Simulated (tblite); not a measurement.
C4H12Al (charge −1): molecular dynamics (part 1 of 2)

The run: molecular dynamics of C4H12Al, charge −1. Method and program: GFN2-xTB Langevin dynamics, gas phase (tblite 0.8.0).

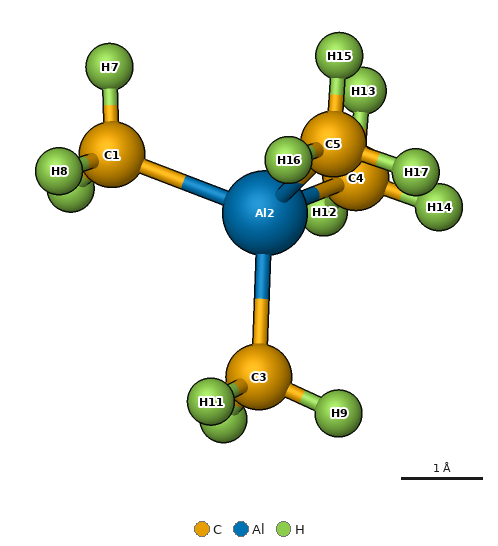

*The input geometry (ball-and-stick view, seen at a tilt; atoms are numbered from 1 in the order of the input). Sticks mark near contacts.*

Bond lengths as drawn: Al–C 2.05 Å and C–H 1.10 Å.

Results in brief

```json
{"quantity": "outcome", "value": "finished"}
{"quantity": "mean temperature over the second half", "value": "225 K"}
{"quantity": "trajectory", "value": "41 frames kept, 1000 fs"}
{"quantity": "hardware", "value": "1 CPU thread, shared host"}
{"quantity": "wall time", "value": "26 s"}
{"quantity": "peak memory", "value": "0.19 GiB"}
```

Input file
```
{"job": {"kind": "md", "xc": "GFN2-xTB", "basis": "xTB", "temperature": 200, "steps": 2000, "every": 50}, "charge": -1, "multiplicity": 1}
C     -0.526759    -1.239732    -1.546355
Al    -0.001365    -0.000909    -0.001315
C     -0.043439     1.944872    -0.642228
C     -1.321100    -0.237344     1.547573
C      1.888601    -0.466390     0.637524
H     -1.533694    -1.041569    -1.936852
H     -0.522853    -2.302491    -1.270399
H      0.144335    -1.158832    -2.411641
H      0.235423     2.663155     0.140091
H     -1.033896     2.263287    -0.993414
H      0.641224     2.140964    -1.477991
H     -2.358326    -0.001742     1.275414
H     -1.347192    -1.261006     1.943729
H     -1.091218     0.404414     2.408265
H      1.981051    -1.499523     0.997425
H      2.649298    -0.359982    -0.147022
H      2.232912     0.164860     1.467285
```

The first line tells a small driver script what to run in tblite; the rest is the geometry in Å.

Launched with:
```bash
OMP_NUM_THREADS=1 python <driver script> task.json out
```

What the program printed
```
t/fs     T/K      E/eV
    0.0   172.7   -432.61692
   25.0   135.8   -432.41404
   50.0   125.3   -432.21053
   75.0   226.3   -432.32226
  100.0   240.0   -432.28948
  125.0   208.6   -432.16270
  150.0   248.6   -432.15216
  175.0   249.0   -432.19137
  200.0   230.3   -432.13084
  225.0   218.0   -432.04557
  250.0   279.4   -432.04163
  275.0   242.9   -432.14211
  300.0   212.3   -432.12099
  325.0   258.7   -432.25697
  350.0   229.2   -432.26050
  375.0   219.4   -432.17483
  400.0   244.8   -432.36296
  425.0   229.7   -432.16857
  450.0   209.6   -432.06148
  475.0   221.6   -432.19440
  500.0   265.6   -432.28993
  525.0   203.4   -432.12277
  550.0   176.5   -432.06547
  575.0   167.4   -432.08443
  600.0   216.2   -432.11563
  625.0   274.1   -432.21912
  650.0   280.5   -432.27368
  675.0   290.3   -432.11721
  700.0   267.0   -432.15154
  725.0   323.8   -432.15032
  750.0   286.1   -432.15111
  775.0   243.1   -432.18475
  800.0   234.4   -432.08107
  825.0   202.3   -432.14761
  850.0   222.9   -432.29183
  875.0   141.2   -432.17218
  900.0    93.9   -432.13056
  925.0   207.9   -432.21491
  950.0   202.2   -432.18053
  975.0   223.5   -432.10240
 1000.0   206.6   -432.30905
```

Trajectory as extended XYZ (Å, eV, eV/Å), 28 of the 41 frames kept, from step=0 to step=40
```
17
Properties=species:S:1:pos:R:3:forces:R:3 step=0 time_fs=0.0 energy=-432.61692 temperature=172.7
C    -0.5268   -1.2397   -1.5464    0.0004   0.0009   0.0006
Al   -0.0014   -0.0009   -0.0013   -0.0007   0.0045  -0.0049
C    -0.0434    1.9449   -0.6422   -0.0007  -0.0014   0.0007
C    -1.3211   -0.2373    1.5476   -0.0008   0.0007   0.0019
C     1.8886   -0.4664    0.6375    0.0012  -0.0015   0.0004
H    -1.5337   -1.0416   -1.9369    0.0012  -0.0009   0.0015
H    -0.5229   -2.3025   -1.2704   -0.0005   0.0009  -0.0007
H     0.1443   -1.1588   -2.4116    0.0000  -0.0009   0.0006
H     0.2354    2.6632    0.1401   -0.0014  -0.0001  -0.0021
H    -1.0339    2.2633   -0.9934    0.0024   0.0006   0.0005
H     0.6412    2.1410   -1.4780   -0.0018  -0.0007   0.0018
H    -2.3583   -0.0017    1.2754   -0.0011   0.0003  -0.0034
H    -1.3472   -1.2610    1.9437    0.0012  -0.0009  -0.0002
H    -1.0912    0.4044    2.4083    0.0001   0.0002   0.0038
H     1.9811   -1.4995    0.9974    0.0009  -0.0030   0.0003
H     2.6493   -0.3600   -0.1470    0.0006  -0.0002  -0.0011
H     2.2329    0.1649    1.4673   -0.0009   0.0013   0.0002
17
Properties=species:S:1:pos:R:3:forces:R:3 step=1 time_fs=25.0 energy=-432.41404 temperature=135.8
C    -0.5237   -1.2632   -1.5691    0.4314  -0.9770   1.1221
Al    0.0172   -0.0264    0.0073   -0.8219   0.2707  -0.4716
C    -0.0911    1.9900   -0.6244   -0.2945  -1.0237  -0.6030
C    -1.3064   -0.2143    1.5689    0.4211   0.4032  -0.2497
C     1.8731   -0.4823    0.5986    0.3547   0.5829   1.2751
H    -1.4412   -0.9960   -2.0654   -0.2193   0.1941  -0.4983
H    -0.6501   -2.3518   -1.2944   -0.0246   0.7444   0.0219
H     0.3111   -1.3025   -2.2646   -0.0451   0.2353  -0.5246
H     0.4609    2.6703   -0.0112    0.3130   0.5774   0.5550
H    -1.1336    2.3215   -0.6448   -0.1168   0.0729   0.2548
H     0.2440    2.1842   -1.6525    0.1890  -0.1421  -0.0437
H    -2.3030    0.2083    1.3520    0.2647  -0.1295   0.3030
H    -1.4331   -1.2318    1.9179   -0.2498  -0.3536   0.0586
H    -0.8674    0.3187    2.4288   -0.3500   0.1108  -0.0581
H     2.0756   -1.3942    1.1828   -0.0253  -0.0558  -0.4211
H     2.5937   -0.3852   -0.1897    0.5017  -0.4313  -0.7105
H     2.2328    0.3175    1.2894   -0.3282  -0.0789  -0.0097
17
Properties=species:S:1:pos:R:3:forces:R:3 step=3 time_fs=75.0 energy=-432.32226 temperature=226.3
C    -0.4573   -1.2773   -1.5456   -0.6350  -1.1327  -0.9860
Al   -0.0209   -0.0200    0.0059   -0.2664   0.9827  -0.4555
C    -0.1275    2.0248   -0.5681    0.1416   0.5403  -0.2390
C    -1.2495   -0.3007    1.5918   -0.1351   1.0872  -1.0041
C     1.8604   -0.4118    0.5285    0.6317   0.0135   1.4747
H    -1.3304   -1.0044   -2.2219    0.7645  -0.0133   0.5918
H    -0.7260   -2.3447   -1.2483    0.2705   0.9158  -0.0164
H     0.3998   -1.4350   -2.2541   -0.4395   0.2579   0.4157
H     0.8155    2.6008   -0.3463   -0.4676  -0.5516  -0.2439
H    -0.8991    2.6506   -0.0802   -0.0064  -0.3622   0.1656
H    -0.3401    2.2204   -1.6502    0.3132  -0.2937   0.4167
H    -2.2766   -0.0695    1.2446    0.1616  -0.3182   0.3574
H    -1.2118   -1.2807    2.0151   -0.2329  -0.4791   0.6047
H    -1.0118    0.4777    2.3265   -0.0892  -0.3422   0.2580
H     1.8757   -1.4795    0.8449    0.2315   0.3500  -0.1400
H     2.5663   -0.3109   -0.2802    0.3576  -0.1112  -0.4489
H     2.3510    0.1552    1.3907   -0.6003  -0.5432  -0.7509
17
Properties=species:S:1:pos:R:3:forces:R:3 step=4 time_fs=100.0 energy=-432.28948 temperature=240.0
C    -0.4045   -1.2429   -1.5612    0.0681  -0.3094  -1.1439
Al   -0.0167    0.0369    0.0216    0.2049  -0.6557  -0.0157
C    -0.1513    1.9657   -0.6164    0.0988   1.2444   0.3042
C    -1.3675   -0.3142    1.6257    0.9540   0.7598  -1.9903
C     1.9379   -0.4751    0.5398    0.1524   0.7227  -0.3260
H    -1.2865   -1.0600   -2.2391    0.4666   0.0365   0.5508
H    -0.6036   -2.2454   -1.1393    0.0971   0.1311  -0.0776
H     0.4477   -1.4129   -2.3113   -0.7586   0.2457   0.9465
H     0.7630    2.6192   -0.6104   -0.2722  -0.6697  -0.2579
H    -0.8107    2.5761    0.0412   -0.0962  -0.3712  -0.0918
H    -0.6038    2.0796   -1.6169    0.2130  -0.0858   0.1260
H    -2.3469   -0.3797    1.1851   -0.6973   0.0472  -0.0684
H    -1.1527   -1.2691    2.0326    0.1542  -0.6499   0.9533
H    -1.3543    0.5120    2.3148   -0.0936  -0.0594   0.7004
H     2.2997   -1.4890    0.6616   -0.2341  -0.4925   0.1113
H     2.6255   -0.0654   -0.2318   -0.2827   0.0432   0.1037
H     2.2390    0.0479    1.4549    0.0258   0.0630   0.1755
17
Properties=species:S:1:pos:R:3:forces:R:3 step=6 time_fs=150.0 energy=-432.15216 temperature=248.6
C    -0.4061   -1.1223   -1.6049    0.5282   2.0393  -0.3034
Al    0.0248   -0.0302    0.1323    0.1595  -0.6124  -0.5095
C    -0.2157    1.8184   -0.6156    0.1733   0.9918   0.7882
C    -1.4045   -0.2617    1.5551    1.4913  -1.9722  -0.0030
C     1.9782   -0.4067    0.5202    0.0100  -0.1581  -2.0324
H    -1.3819   -0.7265   -1.9585    0.2408  -0.3615  -0.0300
H    -0.3984   -2.1671   -1.7161   -0.2488  -1.4943   0.0376
H     0.3366   -0.7747   -2.3891   -0.5625  -0.0998   0.5801
H     0.6717    2.1515   -1.1496    0.3973   0.1039  -0.0554
H    -0.4327    2.6373    0.1178    0.2006  -0.3586  -0.2293
H    -0.9939    1.9248   -1.3433   -0.7579  -0.1202  -0.5383
H    -2.1744   -0.4955    0.8575   -1.1009  -0.2156  -0.3575
H    -1.3820   -1.0941    2.3205   -0.1313   0.9106  -0.5138
H    -1.6142    0.6657    1.9876   -0.5458   1.2214   0.9938
H     2.1980   -1.4680    0.3639   -0.0977  -0.2221   0.1523
H     2.5664    0.0670   -0.3252   -0.4381  -0.1343   0.6781
H     2.4633   -0.1309    1.4079    0.6819   0.4820   1.3426
17
Properties=species:S:1:pos:R:3:forces:R:3 step=7 time_fs=175.0 energy=-432.19137 temperature=249.0
C    -0.4499   -1.0579   -1.6052    0.5961   0.4273  -1.1669
Al    0.0310   -0.0543    0.0662    0.5131   0.6800   0.0203
C    -0.2069    1.9189   -0.5790   -0.5106   0.4852   0.9518
C    -1.4684   -0.3191    1.4959    1.4323   0.7552   0.4544
C     2.0791   -0.4761    0.6016   -0.5185   1.3353  -0.5369
H    -1.4574   -0.8308   -1.9648   -0.1332  -0.1174   0.0628
H    -0.4111   -2.0977   -1.3683   -0.2772  -1.0953   0.1759
H     0.1925   -0.9966   -2.5321   -0.3241   0.2190   0.7241
H     0.4892    2.1960   -1.3451    0.8755   0.2130  -0.3648
H    -0.2490    2.7947    0.1430    0.2143  -0.7711  -0.4879
H    -1.1523    1.9994   -1.1231   -0.3919  -0.1933   0.1078
H    -2.4006   -0.5354    0.9974   -0.3700  -0.3034   0.2305
H    -1.1778   -1.0958    2.2455   -0.6874   0.3999  -0.3599
H    -1.5939    0.6610    2.0540   -0.0328  -0.9995  -0.3570
H     2.5813   -1.4352    0.5240   -0.0373  -0.2306   0.0311
H     2.7033    0.2523   -0.0142   -0.5404  -0.6722   0.5730
H     2.1775   -0.1209    1.6401    0.1920  -0.1321  -0.0584
17
Properties=species:S:1:pos:R:3:forces:R:3 step=9 time_fs=225.0 energy=-432.04557 temperature=218.0
C    -0.5610   -1.2327   -1.5750   -0.6949   0.0425   0.1635
Al    0.0877    0.0299   -0.0058    0.2350   0.2826  -1.1649
C    -0.1740    1.9852   -0.6445   -0.4644   0.1602   0.8459
C    -1.2183   -0.4688    1.3533   -1.1592   0.9003   1.2089
C     1.8695   -0.3351    0.8536   -1.1810  -0.0283   1.6138
H    -1.6264   -0.9202   -1.7874    0.6923  -0.1425   0.1563
H    -0.6556   -2.3389   -1.3698    0.3363   0.8243  -0.2763
H    -0.0541   -1.0818   -2.5390    0.0496  -0.3446   0.0809
H     0.2761    2.3643   -1.5501   -0.1897  -0.1274  -0.7385
H     0.2276    2.6902    0.0866    0.3487  -0.0237   0.5721
H    -1.2518    2.2698   -0.6032    0.3427  -0.2806  -0.5478
H    -2.0199   -0.7983    0.6733   -0.1719  -0.3031   0.6613
H    -1.0060   -1.2012    2.1347   -0.1046  -0.4993  -0.3383
H    -1.6720    0.3593    1.9743    0.1732  -0.3243  -0.6085
H     2.0041   -1.4045    0.6853    0.5536  -0.0266   0.0661
H     2.7451    0.2370    0.6411    0.7931   0.0365  -0.1590
H     1.6756   -0.2353    2.0012    0.4412  -0.1461  -1.5355
17
Properties=species:S:1:pos:R:3:forces:R:3 step=10 time_fs=250.0 energy=-432.04163 temperature=279.4
C    -0.4722   -1.1943   -1.5633   -0.2910  -0.8808  -0.3519
Al    0.0766    0.0582   -0.1307   -0.5236   0.1712   1.5686
C    -0.2116    2.0455   -0.6309    0.4526  -0.3121  -1.0448
C    -1.2703   -0.5823    1.4242    1.2898   0.7352  -0.4305
C     1.8326   -0.3443    0.9474   -2.0627   0.1530   1.2777
H    -1.5380   -1.0629   -1.8481    0.3850  -0.0460   0.1691
H    -0.4253   -2.1930   -1.0438   -0.0593   0.5626  -0.5433
H     0.0663   -1.3033   -2.5141    0.0367  -0.1038   0.0377
H     0.3051    2.1917   -1.6136   -0.6184  -0.3139  -0.0949
H     0.3415    2.7807   -0.0876    0.2673   0.5204   1.1574
H    -1.2323    2.4425   -0.7333    0.1629  -0.1987  -0.0856
H    -2.2803   -0.8750    1.2115   -0.5726  -0.1455  -0.0113
H    -0.7620   -1.4053    1.9146   -0.0140  -0.6587  -0.0646
H    -1.2740    0.1573    2.2253   -0.3999   0.3950   0.0898
H     2.1098   -1.4032    1.0134    0.0985   0.1540  -0.0110
H     2.7111    0.2540    0.8441    0.7114   0.3328   0.0621
H     1.3531   -0.0916    2.0139    1.1372  -0.3646  -1.7244
17
Properties=species:S:1:pos:R:3:forces:R:3 step=12 time_fs=300.0 energy=-432.12099 temperature=212.3
C    -0.2591   -1.1827   -1.6071    1.4814  -0.6176   0.2959
Al   -0.0045    0.0398   -0.0315   -0.5189  -0.1884  -0.0220
C    -0.2376    1.9337   -0.6683    0.3581   0.8133  -1.2742
C    -1.2477   -0.5774    1.4300   -1.0278  -1.1089  -1.0393
C     1.7324   -0.2083    0.9173   -0.3724  -1.3695  -0.9366
H    -1.0432   -0.9143   -2.2530   -1.2974   0.3170  -0.8327
H    -0.2651   -2.2866   -1.5268   -0.0460   0.3023   0.0889
H     0.6469   -0.9507   -2.2003    0.0242  -0.1627  -0.0545
H     0.3988    2.2317   -1.5642   -0.1262  -0.4705   0.7982
H     0.1946    2.4951    0.1711   -0.2472   0.3512  -0.0802
H    -1.1931    2.4072   -0.9782    0.0920  -0.2597   0.6481
H    -2.3098   -0.4103    1.1711    0.0575   0.4646   0.2082
H    -1.2612   -1.7014    1.4023    0.4660   0.5543   0.3473
H    -1.1005   -0.2583    2.4398    0.0106   0.0931   0.7219
H     1.7793   -1.3127    1.0227   -0.3910   0.1301   0.6010
H     2.6685   -0.0776    0.4382    1.1810   0.9370  -0.3845
H     1.6975    0.2506    1.8747    0.3562   0.2144   0.9146
17
Properties=species:S:1:pos:R:3:forces:R:3 step=13 time_fs=325.0 energy=-432.25697 temperature=258.7
C    -0.0875   -1.0888   -1.7261   -0.0700  -0.9424  -0.3134
Al   -0.0639   -0.0101    0.0434    0.4361  -0.0723  -0.3710
C    -0.1692    1.9678   -0.6571   -0.1293   0.2864  -0.0713
C    -1.5027   -0.5850    1.4361   -0.6978  -0.6157  -0.5311
C     1.8623   -0.2678    0.8980   -0.8785  -0.4611  -1.0486
H    -0.9215   -0.7174   -2.3198   -0.1779   0.5126  -0.2627
H    -0.3560   -2.1717   -1.7036    0.2398   0.2100   0.4606
H     0.7873   -1.0870   -2.4145   -0.2412   0.3197   0.4151
H     0.6112    2.0763   -1.4358    0.3441  -0.0016   0.6261
H     0.0037    2.7462    0.1510   -0.1027  -0.5298  -0.9540
H    -1.0370    2.3017   -1.2742   -0.0748  -0.1664   0.7763
H    -2.5334   -0.1783    1.4706    0.3085   0.2572  -0.2708
H    -1.7221   -1.6958    1.3727    0.5779   0.7803   0.2525
H    -1.1021   -0.3554    2.4204    0.1685  -0.2880   0.3252
H     2.1141   -1.2100    1.3823   -0.1006  -0.1424   0.2222
H     2.6285   -0.1487    0.1181   -0.0426   0.2610   0.1786
H     1.9617    0.5129    1.6209    0.4405   0.5926   0.5665
17
Properties=species:S:1:pos:R:3:forces:R:3 step=15 time_fs=375.0 energy=-432.17483 temperature=219.4
C     0.0253   -0.9284   -1.7132   -0.5284   1.8234  -0.8009
Al   -0.0434   -0.0338    0.0289    0.2859   0.3761   0.6998
C    -0.1419    1.9589   -0.3189   -0.3412   0.3921   0.3665
C    -1.6140   -0.7209    1.1272   -0.4428   0.5303  -0.1418
C     1.7987   -0.2741    0.8594    0.7270   0.8379   0.4961
H    -0.7106   -0.4839   -2.4201    0.2264  -0.1479   0.1281
H    -0.0810   -1.9459   -1.8007   -0.5096  -2.6160  -0.0437
H     0.9881   -0.7439   -2.1504    0.7332   0.4088  -0.4029
H     0.8279    2.3232   -0.6844   -0.2255   0.0723  -0.1494
H    -0.3585    2.5586    0.5776    0.2589  -0.0823   0.2587
H    -0.9354    2.3112   -0.9845    0.1390  -0.0499  -0.5012
H    -2.4272    0.0642    1.0084    0.4432  -1.0054   0.0832
H    -1.9624   -1.6919    0.7514   -0.3425   0.2389  -0.2513
H    -1.5262   -0.9000    2.1952    0.1457   0.2343   0.3784
H     1.8256   -1.2029    1.4628    0.4479   0.2397  -0.3196
H     2.6818   -0.2489    0.1195   -1.0012  -0.1964   1.1732
H     1.9887    0.5715    1.6279   -0.0161  -1.0559  -0.9733
17
Properties=species:S:1:pos:R:3:forces:R:3 step=16 time_fs=400.0 energy=-432.36296 temperature=244.8
C     0.0750   -0.9503   -1.8284   -0.3692   1.1701   0.0752
Al   -0.0128   -0.0036    0.0199   -0.0543  -0.3826  -0.2766
C    -0.2282    2.0327   -0.1400    0.6266   0.2023  -0.0038
C    -1.6974   -0.7657    0.9872    0.7804   0.9545   0.9358
C     1.8507   -0.3306    0.9311    0.1013   1.3653  -0.7196
H    -0.7435   -0.5218   -2.4697    0.4701  -0.6324   0.3108
H     0.0434   -2.0214   -1.8408   -0.5547  -0.7224   0.0290
H     0.9936   -0.7478   -2.3667    0.4017   0.4128  -0.2406
H     0.7330    2.5090   -0.4679   -0.5466  -0.2199   0.1139
H    -0.3742    2.3883    0.8832    0.0799   0.0912   0.3016
H    -1.0235    2.5350   -0.6945   -0.0488  -0.1371  -0.2863
H    -2.6148   -0.1730    0.9348   -0.0711  -0.0327  -0.2444
H    -1.9179   -1.7675    0.7126   -0.3804  -0.9446  -0.5282
H    -1.5080   -0.8458    2.0797    0.0685   0.1222  -0.1500
H     1.9915   -1.2001    1.5515    0.2166  -0.3872   0.1650
H     2.6332   -0.3324    0.1042   -0.6369  -0.1544   0.9138
H     2.1073    0.5665    1.5687   -0.0833  -0.7050  -0.3956
17
Properties=species:S:1:pos:R:3:forces:R:3 step=18 time_fs=450.0 energy=-432.06148 temperature=209.6
C     0.1286   -0.9173   -1.8871    1.3185   1.3669  -0.3236
Al   -0.0165    0.0387   -0.0167    0.0972  -0.4541  -0.7359
C    -0.2317    2.0987    0.1622    0.9625  -0.5626  -1.5705
C    -1.6218   -0.7982    0.8711    0.6643  -0.3854   0.8170
C     1.7253   -0.4607    0.8757   -0.3455   0.2818   0.2679
H    -0.7998   -1.1300   -2.4142    0.0402  -0.3263  -0.1022
H     0.7953   -1.8240   -1.8414   -0.7632   0.6701  -0.2185
H     0.6935   -0.1585   -2.5860   -0.7104  -1.1986   0.8196
H     0.5674    2.6139   -0.4167   -0.0857  -0.2253  -0.0277
H     0.0010    2.3534    1.1518    0.2909   0.2946   1.7700
H    -1.1105    2.6509   -0.0817   -1.0114   0.2442  -0.2900
H    -2.3960   -0.6066    0.1715   -1.2187   0.7633  -0.3820
H    -1.6382   -1.9006    0.8503    0.3139   0.1015   0.5869
H    -1.8811   -0.4207    1.8969   -0.1783  -0.4977  -0.8343
H     1.6809   -1.3961    1.4224   -0.4069  -0.1382   0.6624
H     2.6711   -0.5775    0.3926    0.7445   0.3905  -0.7849
H     1.8299    0.3793    1.5786    0.2883  -0.3247   0.3459
17
Properties=species:S:1:pos:R:3:forces:R:3 step=19 time_fs=475.0 energy=-432.19440 temperature=221.6
C     0.1359   -0.7941   -1.9405   -0.1074   0.5059  -0.1484
Al   -0.0340    0.0443   -0.0761    0.5596   0.0779   0.7508
C    -0.1244    2.1148    0.1639   -0.4823  -0.2920  -0.4053
C    -1.6711   -0.8361    0.8650    0.8309  -1.1139   0.6641
C     1.7082   -0.5089    1.0095    0.0776  -0.3001  -0.3935
H    -0.7535   -1.4204   -2.0678   -0.2353   0.2238  -0.4016
H     0.9191   -1.5527   -1.8407    0.3567   0.2754  -0.3687
H     0.2902   -0.1512   -2.8678   -0.0776  -0.9956   0.8684
H     0.4697    2.7727   -0.4697    0.3796  -0.0476  -0.1249
H     0.1783    2.3102    1.1862    0.1771   0.0806   0.3452
H    -1.1299    2.5497    0.0797   -0.1964  -0.1537   0.0556
H    -2.4492   -1.1360    0.1667   -0.6533   0.7058   0.0111
H    -1.4906   -1.8539    1.3440    0.3568   0.8772  -0.2016
H    -2.0120   -0.2142    1.7173   -0.4201  -0.2190  -0.6447
H     1.6981   -1.5679    1.2702   -0.6005  -0.3887   0.4724
H     2.5965   -0.5604    0.3655    0.1628   0.7424  -0.2325
H     2.0167    0.0131    1.9300   -0.1283   0.0216  -0.2464
```
